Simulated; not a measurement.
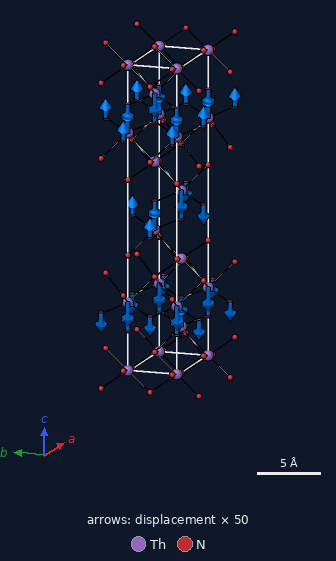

A relaxation of crystalline Th3N4 (built on the Th3N4 type) (coarse preliminary run). The starting structure is drawn; blue arrows show the displacements (the part carried along by the change of the cell is left out), 50 times their true length.

Style: ball-and-stick. Shown: the conventional cell (3 times the calculation's cell), from a free direction. Lengths and directions refer to the drawn axes.

All numbers below come from DFT PBE, scalar-relativistic, plane waves, PAW. Settings: plane-wave cutoff 420 eV; k-point mesh 6 × 6 × 6; occupations gaussian; smearing width 0.05 eV; no spin polarisation; cell relaxed at fixed volume; force threshold 0.04 eV/Å; at most 40 steps.

**What happened in the run?**

The largest moves relative to the cell, 0.046 Å, are those of Th atoms. By element the largest moves are Th 0.046 Å, N 0.037 Å. The drawn cell changes at constant volume: a = b 3.976 → 3.937 Å (−1.0 %), c 28.102 → 28.655 Å (+2.0 %). Some distances before and after: N–Th 2.986 → 3.027 Å, N–Th 2.532 → 2.500 Å, N–Th 2.368 → 2.347 Å, N–Th 2.598 → 2.586 Å. Among the angles between lasting bonds that change: Th–N–Th 83.5° → 81.1°. The space group stays R-3m (No. 166). After 3 accepted moves (5 points after the start) the energy has fallen by 8.9 meV per atom. The largest force component goes from 0.7 to 0.0054 eV/Å. The pressure goes from −10.59 to −8.69 GPa. The line search rejected the trial step at point 1 of the run. The SCF was repeated once at an unchanged geometry on a basis and grid sized afresh for the cell, which shifted the energy by 0.1 meV per atom at most. The run took 16 s on 4 threads of Arm Neoverse V2, with other jobs on the host, peak memory 0.54 GiB.
